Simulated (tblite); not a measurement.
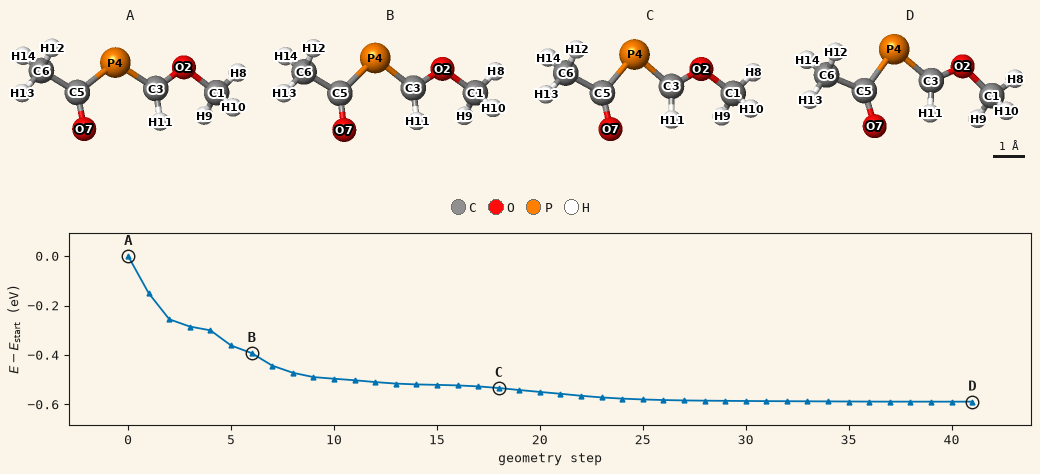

Frames of a relaxation of C4H7O2P, marked on the history of the run. Style: ball-and-stick. Shown at a tilt.

All numbers below come from GFN2-xTB geometry optimisation, gas phase in tblite 0.8.0. 

What happens along the run?

Answer. After 41 geometry steps the energy has fallen by 0.589 eV. H11 moves most after the best rigid fit: 0.45 Å. By element the largest moves are H 0.45 Å, P 0.44 Å, O 0.42 Å, C 0.30 Å. Some distances before and after: C1–O2 1.445 → 1.412 Å, P4–C5 1.844 → 1.866 Å, C3–P4 1.705 → 1.688 Å, O2–C3 1.346 → 1.334 Å. Among the angles between lasting bonds that change: C3–P4–C5 117.6° → 95.6°, P4–C5–O7 115.0° → 122.9°, P4–C5–C6 118.9° → 113.0°. From step 0 to 6: P4 moves most (0.15 Å), energy −0.392 eV. From step 6 to 18: O7 moves most (0.24 Å), energy −0.141 eV. From step 18 to 41: H13 moves most (0.22 Å), energy −0.055 eV.

The GFN2-xTB geometry optimisation behind this (14 atoms in its input) needed 0.52 s of wall time on one thread of Intel Xeon Platinum 8488C, with a peak memory of 0.18 GiB. The host was shared with other jobs, which can slow a run.
